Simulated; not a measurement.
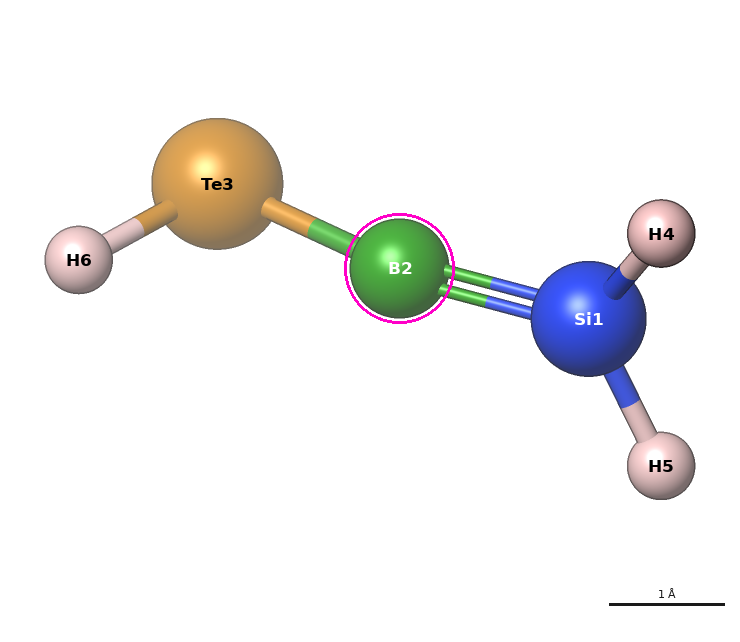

Orthographic view. Depth is shown by fading: the farther an atom, the more it takes the colour of the background. Computed geometry: PBE0-D4/def2-TZVP optimisation. No frequency run is at hand to confirm it as a minimum.

Name the neighbours of the circled atom.

Answer. The circled atom is B2; it is bonded to Si1, Te3.

Which atom is farthest from the viewer?

Answer. Te3, 1.3 Å behind the mean position.

Which atom is nearest the viewer?

Answer. H4, 1.5 Å in front of the mean position.

Timing: the PBE0-D4/def2-TZVP relaxation behind this (6 atoms in its input) took 31 s of wall time on 2 threads of Arm Neoverse V1. The host was shared with other jobs. The program was a development build.
